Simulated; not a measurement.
System: LiYPt (defect cell), 3 atoms in the cell.

```cif
data_structure
_symmetry_space_group_name_H-M 'P 1'
_symmetry_Int_Tables_number 1
_cell_length_a 4.5780
_cell_length_b 4.6854
_cell_length_c 2.9199
_cell_angle_alpha 89.523
_cell_angle_beta 89.368
_cell_angle_gamma 118.988
_cell_volume 54.77
loop_
_atom_site_label
_atom_site_type_symbol
_atom_site_fract_x
_atom_site_fract_y
_atom_site_fract_z
_atom_site_occupancy
Li1 Li 0.27913 0.67502 0.59865 1
Y1 Y 0.59731 0.29152 0.41755 1
Pt1 Pt 0.02255 0.98670 0.95513 1
```

Method: DFT with PBEsol, PAW plane waves, no spin polarisation, 5×5×6 k mesh, 420 eV cutoff, Fermi-Dirac smearing of 0.017 eV.

What will the density of states look like?

It is a metal. The density of states at the Fermi level is about 1.7 per eV and cell (mean within 0.25 eV), or 0.58 per atom. By projected weight, the states within 0.3 eV of the Fermi level are Y (75 %) and Pt (15 %). The tallest peak in the window is at −3.7 eV; by projected weight it is Pt (85 %) and Y (15 %).

The atoms aren't at rest in this cell (largest force 1.7 eV/Å), so the relaxed material can differ. Spin-orbit coupling is left out, which matters for Pt.

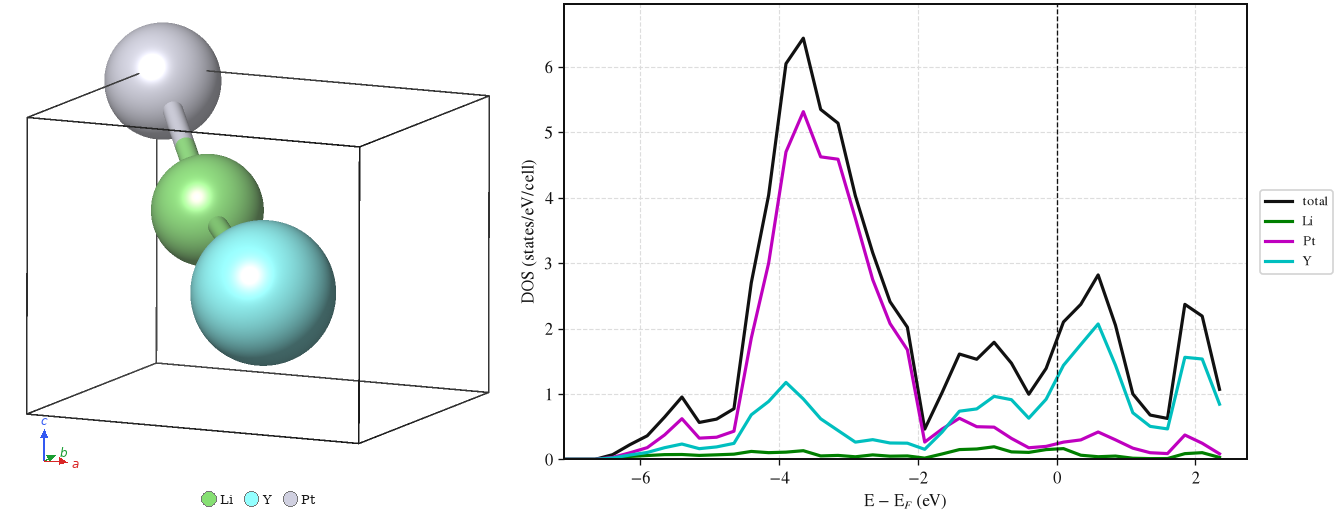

Density of states, beside the structure. Energies are counted from the Fermi level. The partial curves are projected on Löwdin-orthogonalised atomic shells.

Run time: the run behind this (3 atoms in its input) took 29 s (wall time) on 2 threads (processor not recorded). The command was `dft run input.yaml --threads 2 --pin off --max-ram 2560MiB --backend cpu --events-out ev --progress --plain --runs-dir out`. The program was a development build.
